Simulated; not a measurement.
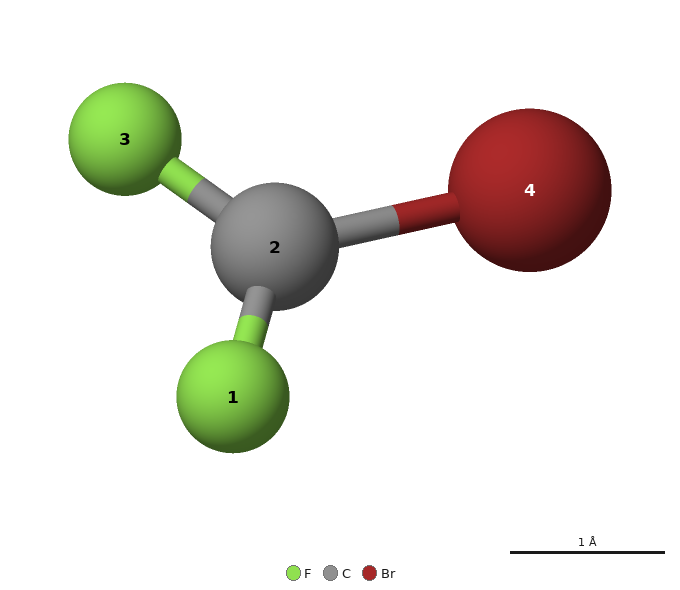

Orthographic view with a scale bar. Charge +1, singlet. The computed structure is the end point of a PBE0-D4/def2-TZVP optimisation. No frequency run is at hand to confirm it as a minimum.

Reconstruct the coordinates (Å) as seen: x to the right, y up, z towards the viewer, origin at the mean of the atomic positions.

```xyz
4
CBrF2
F   -0.38  -1.00   0.76
C   -0.10  -0.02   0.03
F   -1.08   0.68  -0.31
Br   1.56   0.34  -0.48
```

Time and hardware: a run of the PBE0-D4/def2-TZVP calculation behind this (4 atoms in its input) took 16 s on 2 threads of Arm Neoverse V2. The host was shared with other jobs. The program was a development build.
